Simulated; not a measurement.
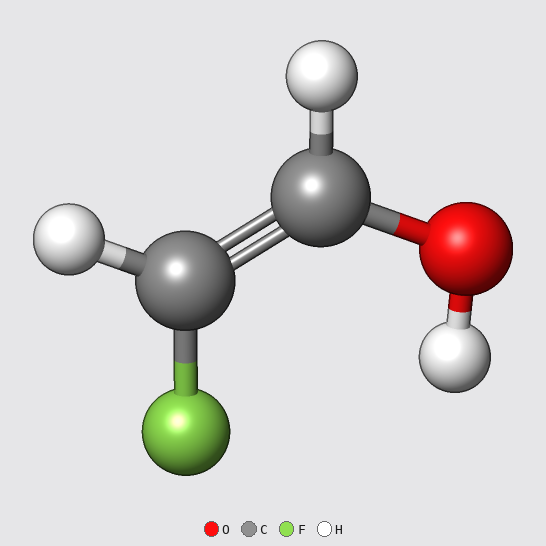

Starting geometry of the run.

Input:

```yaml
crystal:
  periodic: [false, false, false]
  atoms:
    - {symbol: O, position_ang: [-0.959414, 1.150227, -0.179608]}
    - {symbol: C, position_ang: [0.078034, 0.487071, 0.370381]}
    - {symbol: C, position_ang: [0.502510, -0.714321, 0.010654]}
    - {symbol: F, position_ang: [-0.122177, -1.376448, -0.987874]}
    - {symbol: H, position_ang: [-1.339548, 0.604116, -0.877221]}
    - {symbol: H, position_ang: [0.569306, 1.027425, 1.168011]}
    - {symbol: H, position_ang: [1.332489, -1.246072, 0.449857]}
basis:
  gaussian: {orbitals: "6-31G*"}
hamiltonian: {xc: {name: r2SCAN}}
md: {timestep: 1 fs, n_steps: 20, ensemble: nve, temperature: 1500, initial_velocities: maxwell_boltzmann, seed: 857}
```

It was started with:

```sh
dft run in.yaml --threads 2 --pin off --events-out ev --progress --plain --max-ram 4352MiB
```

Output (its end):

```
mean field -6881.32699587 eV, -252.8841027672 hartree, gradient 1.4e-5 eV, S^2 0.000000; 1 other end points of the search recorded, 0 dependent functions left out
the calculation of the forces begins
reference -6881.32700045 eV, -252.8841029354 hartree; 16, 16 occupied and 50, 50 virtual orbitals, 725 factors
md step    20: t =    20.00 fs  T =   760.3 K  F+E_penalty+E_count = -6881.32699587 eV  E_kin = 0.491380 eV  conserved = -6880.83561623 eV  (49 SCF iters)
Total energy: -6881.32700045 eV, -252.8841029354 hartree
Atom 0 at    -0.997240     1.080644    -0.234392 Å, force     1.818917    -0.179348     1.347759 eV/Å
Atom 1 at     0.137968     0.532808     0.409568 Å, force    -0.364723    -2.579389    -1.354958 eV/Å
Atom 2 at     0.512053    -0.747800     0.085587 Å, force    -0.493823     0.896061    -1.389258 eV/Å
Atom 3 at    -0.150152    -1.305263    -0.997209 Å, force    -0.799507     0.168026    -0.044532 eV/Å
Atom 4 at    -1.211538     0.430279    -0.932977 Å, force     0.129648     0.016177     0.169829 eV/Å
Atom 5 at     0.719737     0.999087     1.195231 Å, force    -0.709146     0.907452     0.000141 eV/Å
Atom 6 at     1.353821    -1.427204     0.164046 Å, force     0.418634     0.771021     1.271019 eV/Å
Dipole moment:     0.247933    -0.095771     0.081144 e Å
```

The calculation finished and met its thresholds.

Run time: the run behind this (7 atoms in its input) needed 34 s (wall time) on 2 threads of Arm Neoverse V1. The host was shared, and the program was a development build.
